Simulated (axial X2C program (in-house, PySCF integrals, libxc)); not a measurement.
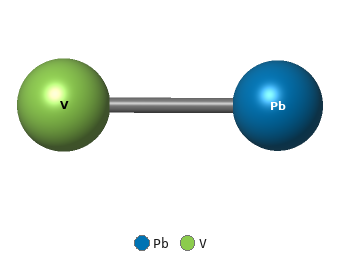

Fig. 1: The molecule at the reference distance of 2.837 Å.

PbV: relativistic diatomic calculation

PbV, single determinant with Ω = 7/2. Level asked for: PBE0, two-component X2C with atomic mean-field Coulomb and Gaunt terms, Pb dyall-cv3z, V dyall-cv3z (cores contracted) (axial X2C program (in-house, PySCF integrals, libxc)).

### Input
```
{"zs": [82, 23], "q": 0, "bas": ["dyall-cv3z", "dyall-cv3z"], "levels": ["PBE0", "HF", "r2SCAN0"], "cc": true, "r0": 2.78, "thr": -1.0, "nmax": 90, "npts": 10, "nst": 2, "ntry": 6}
```

The line is the task of a batch: nuclear charges, charge, bases, the levels to run, a first guess of the distance and further settings. This report covers PBE0 with spin-orbit coupling. The log is that of the reference distance 2.837 Å.

Launched within a batch (the task file carries these settings):
```bash
python <driver script> task.json out
```

### Log
```
two-component X2C + atomic mean field  PBE0
basis functions 278  fitting functions 1499  grid points 5803
iter        total energy     max residual
   1     -21838.605292553     2.05e+01
   2     -21839.495734594     1.81e+01
   3     -21840.263485513     1.29e+01
   4     -21840.762295004     2.83e+00
   5     -21840.799009666     1.82e+00
   6     -21840.861321109     7.24e-01
   7     -21840.869982182     3.93e-01
   8     -21840.880137694     1.65e-01
   9     -21840.881477006     6.21e-02
  10     -21840.882150010     5.73e-02
  11     -21840.882391722     2.48e-02
  12     -21840.882491608     1.24e-02
  13     -21840.882518045     3.87e-03
  14     -21840.882534026     2.87e-03
  15     -21840.882543440     2.37e-03
  16     -21840.882551579     1.66e-03
  17     -21840.882556735     1.34e-03
  18     -21840.882558953     1.39e-03
  19     -21840.882560044     6.06e-04
  20     -21840.882560563     6.37e-04
  21     -21840.882560817     2.17e-04
  22     -21840.882560931     2.66e-04
  23     -21840.882560972     1.49e-04
  24     -21840.882560985     1.71e-04
  25     -21840.882560990     6.32e-05
  26     -21840.882560991     2.27e-05
  27     -21840.882560991     8.98e-06
converged
one-electron -30566.11763467  Coulomb 8834.43027348  exact exchange -108.42615562  xc functional -332.14064772  nuclear repulsion 351.78999640  atomic mean-field constant -20.41839286
```

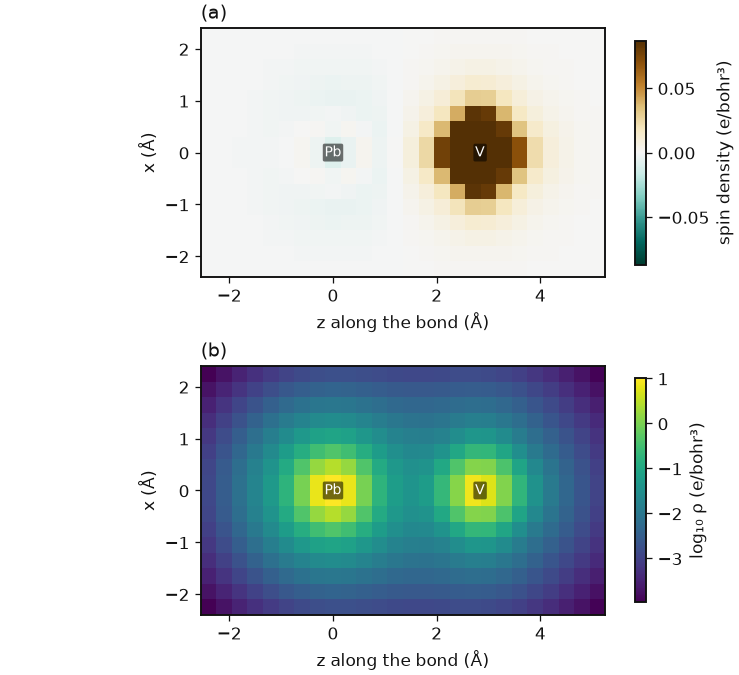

Fig. 2: (a) spin density; (b) electron density on a logarithmic scale, in a plane that holds the axis, at 2.84 Å, on points 0.3 Å apart (one half computed, the other mirrored); the structure near the nuclei is finer than these points.

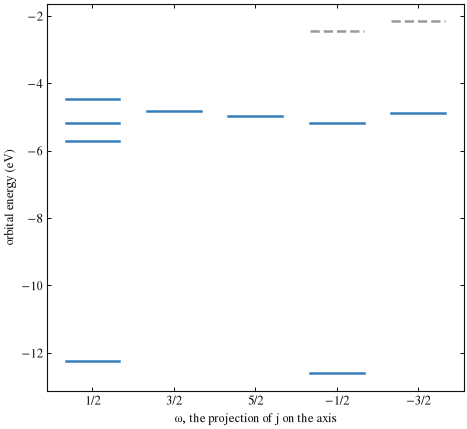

Fig. 3: Orbital energies near the frontier at 2.84 Å, filled (solid) and empty (dashed). The highest filled spinor (1/2; 64 % Pb p, 16 % V s) lies at −4.47 eV, the lowest empty one (−1/2; 60 % Pb p, 16 % V s) at −2.46 eV.

### What the run reported

```tsv
quantity	value
outcome	not converged in a step after the SCF shown
hardware	1 thread of Arm Neoverse V2, 24 GiB of memory available, shared host
wall time	16 s
peak memory	0.75 GiB
```

### What went wrong

The SCF whose log is shown converged, but a later step did not. The run therefore gave no full result.
